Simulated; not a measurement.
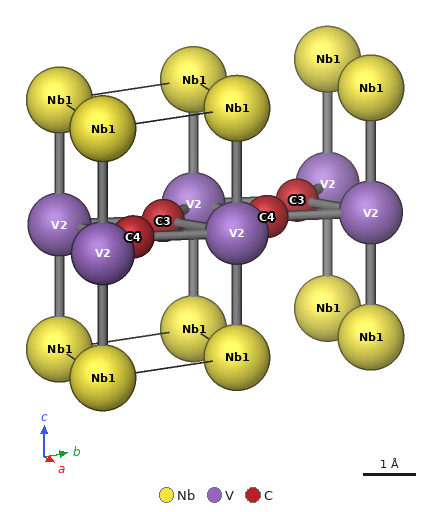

Starting structure of a crystal of NbVC$_{2}$ (a generated structure, set up in P6/mmm). Style: ball-and-stick. Shown: the cell of the calculation, repeated 1 × 2 × 1 with one cell outlined, slightly off an axis.

Computed with DFT PBE, scalar-relativistic, plane waves, PAW.

The input:
```yaml
crystal:
  lattice:
    - [3.5583376878, 0.0, 0.0]
    - [-1.7791688439, 3.0816108328, 0.0]
    - [0.0, 0.0, 4.8556316581]
  atoms:
    - { symbol: Nb, position: [0.0, 0.0, 0.0] }
    - { symbol: V, position: [0.0, 0.0, 0.5] }
    - { symbol: C, position: [0.3333333333, 0.6666666667, 0.5] }
    - { symbol: C, position: [0.6666666667, 0.3333333333, 0.5] }
basis:
  ecutwfc: 420
kpoints:
  mp_grid: { grid: [18, 18, 10] }
hamiltonian:
  xc: pbe
scf:
  occupations: { method: gaussian, width: 0.1 }
output:
  forces: true
  stress: true
  eigenvalues: true
  write_density: true
  write_potential: true
  elf: true
  volumetric_format: npy
relax:
  adjacent_minimum: "off"
  f_tol: 0.01
  max_steps: 80
  cell: { stress_tol: 0.05 }
```

Run as
```bash
dft run input.yaml --threads 1 --pin off --max-ram 2560MiB --backend cpu --events-out ev --progress --plain --runs-dir out
```

**Predict the outcome.**

After 2 accepted moves (3 points after the start) the energy has fallen by 0.8 meV per cell of the calculation. All forces vanish by symmetry, so only the cell relaxes. Pressure: 0.23 GPa at the start and 0.02 GPa at the end. At 1 point the geometry stayed and the basis and grid were re-selected for the new cell (energy shift of less than 0.05 meV per cell of the calculation at most each time). No atom moves by more than 0.005 Å relative to the cell. The drawn cell changes at constant volume: a = b 3.558 → 3.566 Å (+0.2 %), c 4.856 → 4.834 Å (−0.4 %). Near-neighbour distances that change, for instance: Nb1–V2 2.428 → 2.417 Å, V2–C3 2.054 → 2.059 Å. The space group stays P6/mmm (No. 191).

Step by step:

```tsv
step	E − E(0), meV/atom	pressure, GPa	volume, Å³/atom	note
0	0.00	0.23	13.311	
1	-0.11	0.14	13.311	
2	-0.19	0.02	13.309	
3	-0.19	0.02	13.309	same geometry, new basis
```

The structure at the end:

```xyz
4
Lattice="3.5658 0.0000 0.0000 -1.7829 3.0881 0.0000 0.0000 0.0000 4.8343" Properties=species:S:1:pos:R:3 pbc="T T T"
Nb   -1.7829    3.0881    0.0000
V    -1.7829    3.0881    2.4172
C     0.0000    2.0587    2.4172
C     1.7829    1.0294    2.4172
```

Run time: the PBE cell relaxation behind this (4 atoms in its input) took 59 s of wall time on one thread of Intel Xeon Platinum 8259CL (Skylake/Cascade Lake), with a peak memory of 0.55 GiB. The host was shared, and the program was a development build.
